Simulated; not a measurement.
## Single-point calculation of Si₃₂C₃₂F (part 1 of 2)

Si₃₂C₃₂F (defect cell, 65 atoms in the cell), computed with DFT, HSE06, PAW, plane waves (unnamed code).

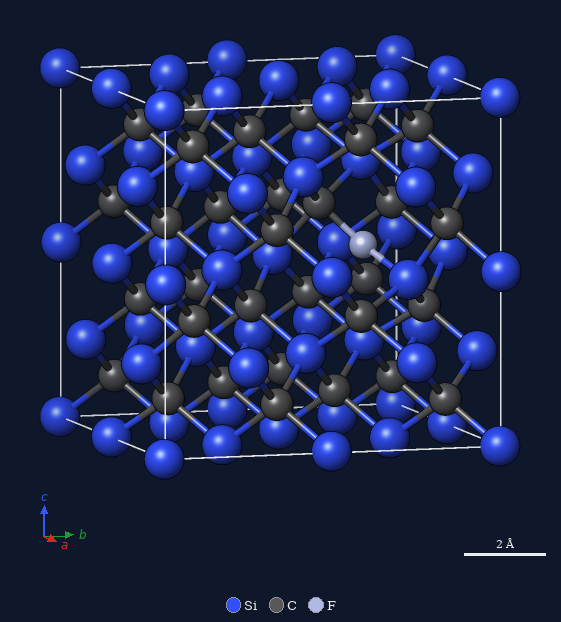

Figure 1. The input geometry (ball-and-stick view of the cell of the calculation, seen slightly off an axis). Near neighbours in the crystal (not all of them lie inside the picture): Si has 4 C at 1.83 to 1.91 Å; Si has 3 C at 1.83 to 1.87 Å and 1 F at 1.69 Å; C has 4 Si at 1.83 to 1.91 Å; C has 1 F at 1.51 Å and 3 Si at 1.86 to 1.89 Å; F has 1 C at 1.51 Å and 1 Si at 1.69 Å.

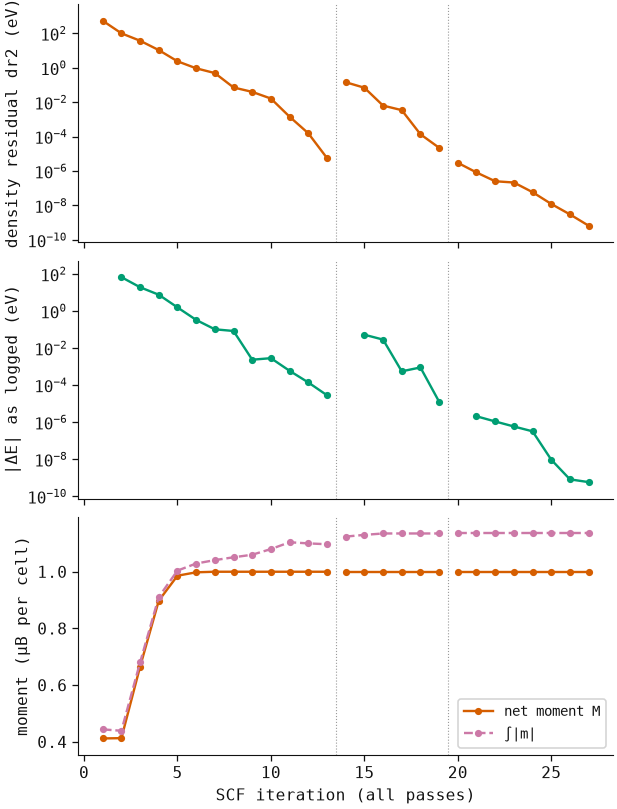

Figure 2. Convergence of the self-consistent field: density residual dr2, size of the energy change and magnetic moment against the SCF iteration. The run starts with a semilocal functional; after that each stretch between dotted lines is one SCF of the hybrid functional between two exact rebuilds of the exchange operator by the outer loop. Early passes are stopped at a loose threshold. The passes take 13, 6 and 8 iterations. The net moment goes from 0.4 to 1.0 μB per cell.

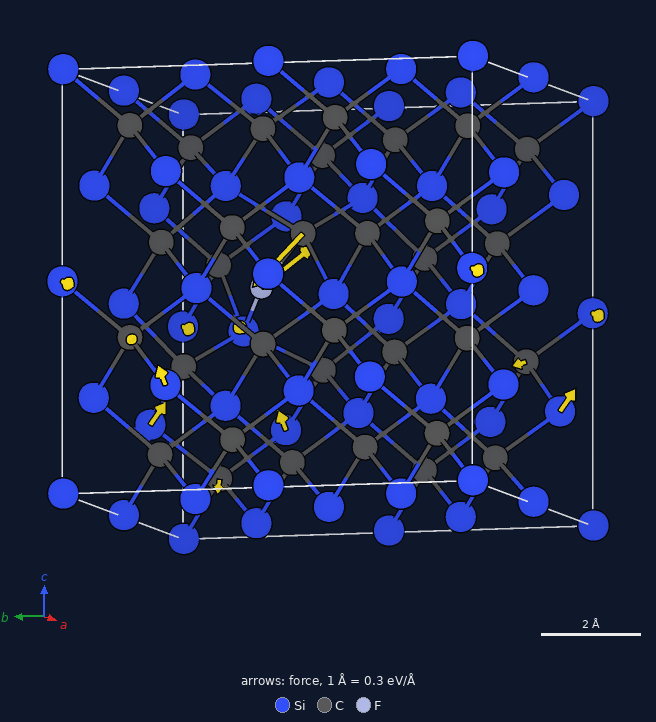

Figure 3. Forces on the atoms as yellow arrows (ball-and-stick view of the cell of the calculation, seen at an oblique angle); the smallest are left out. The largest act on C64 (0.47 eV/Å); F65 (0.44 eV/Å); Si16 (0.22 eV/Å); Si21 (0.20 eV/Å), among others. Atoms are counted from 1 in the order of the input and aren't labelled in the picture. 

The input that produced these results follows, with the program's output.

### Input
```yaml
crystal:
  lattice:
    - [8.713706, 0.000000, 0.000000]
    - [0.000000, 8.713706, 0.000000]
    - [0.000000, 0.000000, 8.713706]
  atoms:
    - { symbol: Si, position: [0.998217, 0.997440, 0.000488] }
    - { symbol: Si, position: [0.001719, 0.000429, 0.501174] }
    - { symbol: Si, position: [0.997039, 0.496290, 0.004286] }
    - { symbol: Si, position: [0.998042, 0.497320, 0.503120] }
    - { symbol: Si, position: [0.496751, 0.996170, 0.003078] }
    - { symbol: Si, position: [0.499103, 0.997219, 0.501584] }
    - { symbol: Si, position: [0.495245, 0.495280, 0.006601], spin: 0.083 }
    - { symbol: Si, position: [0.482976, 0.480044, 0.506261], spin: 0.083 }
    - { symbol: Si, position: [0.247137, 0.245938, 0.003815] }
    - { symbol: Si, position: [0.243944, 0.243368, 0.502788] }
    - { symbol: Si, position: [0.244150, 0.747398, 0.006171] }
    - { symbol: Si, position: [0.249303, 0.746133, 0.503669] }
    - { symbol: Si, position: [0.747732, 0.247810, 0.001986] }
    - { symbol: Si, position: [0.748228, 0.247084, 0.503202] }
    - { symbol: Si, position: [0.748388, 0.746886, 0.002954] }
    - { symbol: Si, position: [0.788801, 0.789922, 0.460390], spin: 0.083 }
    - { symbol: Si, position: [0.249029, 0.996808, 0.252954] }
    - { symbol: Si, position: [0.248466, 0.995128, 0.752765] }
    - { symbol: Si, position: [0.248288, 0.496441, 0.254639] }
    - { symbol: Si, position: [0.243415, 0.493489, 0.755811], spin: 0.083 }
    - { symbol: Si, position: [0.751570, 0.006539, 0.243385] }
    - { symbol: Si, position: [0.747088, 0.995623, 0.752589] }
    - { symbol: Si, position: [0.746849, 0.497175, 0.254272] }
    - { symbol: Si, position: [0.751532, 0.488455, 0.761473], spin: 0.083 }
    - { symbol: Si, position: [0.998021, 0.249207, 0.252594] }
    - { symbol: Si, position: [0.996981, 0.245653, 0.753242] }
    - { symbol: Si, position: [0.002058, 0.749187, 0.249134] }
    - { symbol: Si, position: [0.997759, 0.746991, 0.752505] }
    - { symbol: Si, position: [0.496517, 0.246703, 0.253637] }
    - { symbol: Si, position: [0.494934, 0.243422, 0.754648], spin: 0.083 }
    - { symbol: Si, position: [0.498813, 0.748550, 0.253011] }
    - { symbol: Si, position: [0.483682, 0.743679, 0.769111], spin: 0.083 }
    - { symbol: C, position: [0.122459, 0.121792, 0.128560] }
    - { symbol: C, position: [0.122836, 0.120845, 0.628864] }
    - { symbol: C, position: [0.123237, 0.621053, 0.129185] }
    - { symbol: C, position: [0.123112, 0.621602, 0.628816] }
    - { symbol: C, position: [0.621558, 0.126436, 0.123954] }
    - { symbol: C, position: [0.622891, 0.121815, 0.628536] }
    - { symbol: C, position: [0.622844, 0.622085, 0.128774] }
    - { symbol: C, position: [0.371573, 0.370752, 0.130328] }
    - { symbol: C, position: [0.363002, 0.362276, 0.632644], spin: 0.083 }
    - { symbol: C, position: [0.372490, 0.871433, 0.128463] }
    - { symbol: C, position: [0.376012, 0.869215, 0.629124] }
    - { symbol: C, position: [0.871390, 0.372813, 0.128651] }
    - { symbol: C, position: [0.873277, 0.372413, 0.628189] }
    - { symbol: C, position: [0.874813, 0.873465, 0.124992] }
    - { symbol: C, position: [0.878552, 0.877266, 0.628911] }
    - { symbol: C, position: [0.372264, 0.121885, 0.379176] }
    - { symbol: C, position: [0.371505, 0.119920, 0.879473] }
    - { symbol: C, position: [0.375372, 0.620737, 0.381289] }
    - { symbol: C, position: [0.363463, 0.617540, 0.887363], spin: 0.083 }
    - { symbol: C, position: [0.874501, 0.125359, 0.377273] }
    - { symbol: C, position: [0.871473, 0.121915, 0.877372] }
    - { symbol: C, position: [0.879006, 0.621582, 0.373113] }
    - { symbol: C, position: [0.873292, 0.622045, 0.878375] }
    - { symbol: C, position: [0.122975, 0.372418, 0.379046] }
    - { symbol: C, position: [0.120132, 0.369841, 0.880345] }
    - { symbol: C, position: [0.125992, 0.872141, 0.378300] }
    - { symbol: C, position: [0.123120, 0.871592, 0.877495] }
    - { symbol: C, position: [0.621576, 0.372288, 0.381022] }
    - { symbol: C, position: [0.619011, 0.369891, 0.880574], spin: 0.083 }
    - { symbol: C, position: [0.624800, 0.887995, 0.363175] }
    - { symbol: C, position: [0.621867, 0.869606, 0.878038] }
    - { symbol: C, position: [0.589129, 0.585922, 0.663459], spin: 0.083 }
    - { symbol: F, position: [0.637806, 0.702148, 0.544939], spin: 0.083 }
  symmetry: { detect: false }
kpoints:
  mp_grid: { grid: [1, 1, 1], shift: [0.25, 0.25, 0.25] }
hamiltonian:
  xc: hse06
magnetization:
  spin_polarized: true
scf:
  occupations: { method: fermi_dirac, width: 0.01 }
output:
  forces: true
  eigenvalues: true
  populations: true
  eigenstates: { kpoints: [[0.25, 0.25, 0.25]], e_range: [-6.0, 6.0], localisation: true }
```

Launched with:
```bash
dft run in.yaml --threads 8 --pin off --max-ram 13300MiB --runs-dir r --events-out ev --progress --plain
```

### Log
```
Pseudopotentials: kind: paw
Functional definition: HSE06
  parameter a = 0.25
  parameter omega = 0.11/bohr
  exchange = pbe_x - a*pbe_x_sr(omega) + a*exact_x_sr(omega)
  correlation = pbe_c
Crystal: 65 atoms, lattice volume = 661.620 Å³
Basis set: ecut = 420 eV, 13037 PW (Γ), exchange–correlation on 120×120×120 points (8 copies of the dense FFT grid, shifted against one another)
Bands: 197, of which v1, the nominal top of the filled ones, is band 132 counted from 1 (131 counted from 0)
Symmetry: 1 space group operations
k-points: 1
Non-local potential: Si, projectors of the file, l = 0: 2, l = 1: 2, l = 2: 2
Non-local potential: C, projectors of the file, l = 0: 2, l = 1: 2, l = 2: 1
Non-local potential: F, projectors of the file, l = 0: 2, l = 1: 2, l = 2: 1
PAW form: soft (Blöchl's): semilocal exchange-correlation on the pseudo side does not see the compensation charge
PAW frozen core: Si, regenerated for the run's functional, and the local potential with it (the file was generated under x = pbe(κ = 0.804, μ = 0.2195149727645171), c = pbe(β = 0.06672455060314922))
PAW frozen core: C, regenerated for the run's functional, and the local potential with it (the file was generated under x = pbe(κ = 0.804, μ = 0.2195149727645171), c = pbe(β = 0.06672455060314922))
PAW frozen core: F, regenerated for the run's functional, and the local potential with it (the file was generated under x = pbe(κ = 0.804, μ = 0.2195149727645171), c = pbe(β = 0.06672455060314922))
PAW one-centre angular grid: Si, 110 points (default); XC on 64 Gauss nodes
PAW one-centre angular grid: C, 110 points (default); XC on 64 Gauss nodes
PAW one-centre angular grid: F, 110 points (default); XC on 64 Gauss nodes
Initial density: superposition of atomic densities (chi_scale 0.1, normalization cell, long waves kept (reshape's long-wave potential 0.93 eV rms))
Starting moments: Σ|m| = 0.996 μB on 12 of 65 sites
Initial wavefunctions: pseudopotential atomic-orbital guess
Functional: x = pbe(κ = 0.804, μ = 0.2195149727645171), c = pbe(β = 0.06672455060314922), warm-up for x = pbe(κ = 0.804, μ = 0.2195149727645171) + 0.25 (exact − pbe) at short range (hse, ω = 0.20786987370883472 Å⁻¹), c = pbe(β = 0.06672455060314922); HSE06 as pw.x's `hse` composes it (authors' and Libxc's form: `xc: wpbeh`)
SCF iter   1: F=—  HF=-29286.404071 eV  |F-HF|=—  |Δ(HF+E_count)|=         —  Δρ=1.12e-1 (↑1.12e-1 ↓1.11e-1)  dr2=5.32e2  dr2_m=2.24e-2  M=0.412 μB ∫|m|=0.444 μB  β_m=0.30  ethr=1.00e-1  ⟨swp⟩=5.0  Hψ=1496  notcnv=0
preconditioner: auto → Kerker (q_TF=auto, 2.339 Å⁻¹)  [metal: Δε(μ)=0.017 eV  Ē_g=12.921 eV  σ=0.010 eV  W_gap=0.41  n_scr=146 (ndim 8)  ℏωp=23.4 eV  f_vac=0.000  D(μ)=42.35/eV (n_scr^D=460)]
spin=Collinear: Kerker preconditioning applied to the charge; magnetization (m = ρ↑ − ρ↓) channel mixes plain (no charge-response kernel on spin).
SCF iter   2: F=—  HF=-29219.757095 eV  |F-HF|=—  |Δ(HF+E_count)|=    6.66e1  Δρ=5.28e-2 (↑5.22e-2 ↓5.28e-2)  dr2=9.89e1  dr2_m=1.32e-2  M=0.413 μB ∫|m|=0.439 μB  β_m=0.30  ethr=1.00e-1  ⟨swp⟩=4.0  Hψ=814  notcnv=0
SCF iter   3: F=—  HF=-29200.792167 eV  |F-HF|=—  |Δ(HF+E_count)|=    1.90e1  Δρ=2.86e-2 (↑2.82e-2 ↓2.86e-2)  dr2=3.67e1  dr2_m=9.06e-3  M=0.665 μB ∫|m|=0.680 μB  β_m=0.30  ethr=3.76e-2  ⟨swp⟩=3.0  Hψ=798  notcnv=0
SCF iter   4: F=—  HF=-29193.302065 eV  |F-HF|=—  |Δ(HF+E_count)|=    7.49e0  Δρ=1.34e-2 (↑1.34e-2 ↓1.33e-2)  dr2=1.05e1  dr2_m=8.55e-3  M=0.898 μB ∫|m|=0.911 μB  β_m=0.30  ethr=1.39e-2  ⟨swp⟩=7.0  Hψ=977  notcnv=0  defer=2
SCF iter   5: F=—  HF=-29191.748673 eV  |F-HF|=—  |Δ(HF+E_count)|=    1.55e0  Δρ=6.94e-3 (↑6.70e-3 ↓6.94e-3)  dr2=2.35e0  dr2_m=8.79e-3  M=0.986 μB ∫|m|=1.004 μB  β_m=0.30  ethr=4.00e-3  ⟨swp⟩=6.5  Hψ=951  notcnv=0  defer=1
SCF iter   6: F=—  HF=-29191.421958 eV  |F-HF|=—  |Δ(HF+E_count)|=   3.27e-1  Δρ=5.32e-3 (↑5.27e-3 ↓5.32e-3)  dr2=9.21e-1  dr2_m=6.64e-3  M=0.998 μB ∫|m|=1.029 μB  β_m=0.30  ethr=8.94e-4  ⟨swp⟩=8.0  Hψ=1022  notcnv=0  defer=2
SCF iter   7: F=—  HF=-29191.319474 eV  |F-HF|=—  |Δ(HF+E_count)|=   1.02e-1  Δρ=3.38e-3 (↑3.38e-3 ↓3.08e-3)  dr2=4.86e-1  dr2_m=4.00e-3  M=1.000 μB ∫|m|=1.041 μB  β_m=0.30  ethr=3.50e-4  ⟨swp⟩=4.0  Hψ=859  notcnv=0
SCF iter   8: F=—  HF=-29191.236754 eV  |F-HF|=—  |Δ(HF+E_count)|=   8.27e-2  Δρ=1.70e-3 (↑1.70e-3 ↓1.48e-3)  dr2=7.09e-2  dr2_m=2.67e-3  M=1.000 μB ∫|m|=1.051 μB  β_m=0.30  ethr=1.85e-4  ⟨swp⟩=8.0  Hψ=1070  notcnv=0  defer=2
Mixer restart at iter 8: flushing history
spin-set hold released at iteration 8 (site moments contracting): the magnetisation degrees of freedom join the quasi-Newton model from the next iteration; the mixer history was flushed
SCF iter   9: F=—  HF=-29191.234427 eV  |F-HF|=—  |Δ(HF+E_count)|=   2.33e-3  Δρ=9.78e-4 (↑9.78e-4 ↓8.16e-4)  dr2=3.93e-2  dr2_m=1.66e-3  M=1.000 μB ∫|m|=1.060 μB  β_m=0.49  ethr=2.69e-5  ⟨swp⟩=3.0  Hψ=800  notcnv=0
SCF iter  10: F=—  HF=-29191.237242 eV  |F-HF|=—  |Δ(HF+E_count)|=   2.82e-3  Δρ=4.24e-4 (↑4.24e-4 ↓3.61e-4)  dr2=1.61e-2  dr2_m=3.47e-4  M=1.000 μB ∫|m|=1.080 μB  β_m=0.73  ethr=1.49e-5  ⟨swp⟩=6.5  Hψ=929  notcnv=0  defer=1
iter 11 solved again at ethr=5.36e-7 eV; its pass at ethr=6.12e-6 eV (dr2=1.41e-3 eV) is discarded
SCF iter  11: F=—  HF=-29191.236658 eV  |F-HF|=—  |Δ(HF+E_count)|=   5.85e-4  Δρ=1.26e-4 (↑1.26e-4 ↓1.21e-4)  dr2=1.42e-3  dr2_m=4.31e-5  M=1.000 μB ∫|m|=1.104 μB  β_m=0.86  ethr=5.36e-7  ⟨swp⟩=2.5  Hψ=1771  notcnv=0  defer=1
SCF iter  12: F=—  HF=-29191.236520 eV  |F-HF|=—  |Δ(HF+E_count)|=   1.38e-4  Δρ=6.08e-5 (↑6.08e-5 ↓4.55e-5)  dr2=1.55e-4  dr2_m=9.30e-6  M=1.000 μB ∫|m|=1.100 μB  β_m=0.93  ethr=5.36e-7  ⟨swp⟩=3.5  Hψ=665  notcnv=0
SCF iter  13: F=-29191.236547 eV  HF=-29191.236548 eV  |F-HF|=1.52e-6  |Δ(HF+E_count)|=   2.81e-5  Δρ=1.43e-5 (↑1.43e-5 ↓1.36e-5)  dr2=5.66e-6  dr2_m=1.10e-7  M=1.000 μB ∫|m|=1.097 μB  ethr=5.91e-8  ⟨swp⟩=5.0  Hψ=818  notcnv=0
SCF 1 stopped early in 13 iterations: F = -29191.236547 eV  dr2 = 5.66e-6
  greatest PAW one-centre occupation: 0.939 electrons in one spin orbital (limit 2), on the F atom at site 64 (counted from 0), in its partial waves of l = 0
Initial density: handed on by an earlier stage of this run
Starting moments: Σ|m| = 0.996 μB on 12 of 65 sites; this step starts from the density that it was given
Initial wavefunctions: those handed on with the density
Functional: x = pbe(κ = 0.804, μ = 0.2195149727645171) + 0.25 (exact − pbe) at short range (hse, ω = 0.20786987370883472 Å⁻¹), c = pbe(β = 0.06672455060314922); HSE06 as pw.x's `hse` composes it (authors' and Libxc's form: `xc: wpbeh`)
Exchange kernel: α = 0.2500, screened, ω = 0.2079 Å⁻¹, Wigner–Seitz truncation, v(0) = 831.1619 eV·Å³, q-mesh 1×1×1, nearest image of the exchange supercell L = 8.71 Å, pair-density grid 45×45×45, without the augmentation charges, whose exchange is taken in its separable form (sized by the pseudopotential files, 60×60×60 at the most)
Frozen-core exchange: fock
SCF iter   1: F=—  HF=-29211.380959 eV  |F-HF|=—  |Δ(HF+E_count)|=         —  Δρ=2.98e-3 (↑2.98e-3 ↓2.96e-3)  dr2=1.43e-1  dr2_m=2.61e-4  M=1.000 μB ∫|m|=1.124 μB  β_m=0.30  ethr=2.15e-8  ⟨swp⟩=15.0  Hψ=3032  notcnv=0
preconditioner: auto → none  [insulator: Δε(μ)=0.692 eV  Ē_g=13.860 eV  σ=0.010 eV  W_gap=1.00  n_scr=146 (ndim 8)  ℏωp=23.3 eV  f_vac=0.000  D(μ)=0.00/eV (n_scr^D=0)]
SCF iter   2: F=—  HF=-29211.432936 eV  |F-HF|=—  |Δ(HF+E_count)|=   5.20e-2  Δρ=2.22e-3 (↑2.22e-3 ↓2.20e-3)  dr2=6.86e-2  dr2_m=2.86e-4  M=1.000 μB ∫|m|=1.130 μB  β_m=0.51  ethr=2.15e-8  ⟨swp⟩=5.0  Hψ=1813  notcnv=0
SCF iter   3: F=—  HF=-29211.404567 eV  |F-HF|=—  |Δ(HF+E_count)|=   2.84e-2  Δρ=5.23e-4 (↑5.23e-4 ↓4.91e-4)  dr2=6.29e-3  dr2_m=9.46e-5  M=1.000 μB ∫|m|=1.135 μB  β_m=0.54  ethr=2.15e-8  ⟨swp⟩=5.0  Hψ=1756  notcnv=0
SCF iter   4: F=—  HF=-29211.404017 eV  |F-HF|=—  |Δ(HF+E_count)|=   5.50e-4  Δρ=1.79e-4 (↑1.79e-4 ↓1.79e-4)  dr2=3.42e-3  dr2_m=6.62e-6  M=1.000 μB ∫|m|=1.135 μB  β_m=0.47  ethr=2.15e-8  ⟨swp⟩=5.0  Hψ=1544  notcnv=0
SCF iter   5: F=—  HF=-29211.403127 eV  |F-HF|=—  |Δ(HF+E_count)|=   8.90e-4  Δρ=8.50e-5 (↑8.50e-5 ↓8.04e-5)  dr2=1.36e-4  dr2_m=6.93e-6  M=1.000 μB ∫|m|=1.135 μB  β_m=0.48  ethr=2.15e-8  ⟨swp⟩=4.5  Hψ=1124  notcnv=0
SCF iter   6: F=-29211.403101 eV  HF=-29211.403114 eV  |F-HF|=1.28e-5  |Δ(HF+E_count)|=   1.26e-5  Δρ=3.12e-5 (↑2.98e-5 ↓3.12e-5)  dr2=2.23e-5  dr2_m=2.08e-6  M=1.000 μB ∫|m|=1.135 μB  ethr=2.15e-8  ⟨swp⟩=4.0  Hψ=985  notcnv=0
SCF 2 stopped early in 6 iterations: F = -29211.403101 eV  dr2 = 2.23e-5
  Residual-converged pass: ⟨swp⟩=3.5  Hψ=920  notcnv=0  max |occ|·‖R‖ = 5.1e-6 eV (tolerance 6.7e-6 eV)  dr2=2.24e-5  dr2_m=2.08e-6  dr2_onsite=5.30e-7  max |Δocc| = 2.2e-22
  greatest PAW one-centre occupation: 0.942 electrons in one spin orbital (limit 2), on the F atom at site 64 (counted from 0), in its partial waves of l = 0
hybrid outer 1: dexx = +9.354e-2 eV, tail = 6.99e-5 eV
```

Time and hardware: the HSE06 single point behind this (65 atoms in its input) took 2.5 min of wall time on 8 threads of Intel Xeon Platinum 8488C. The host was shared, so the time is rough. The unnamed code was a development build.
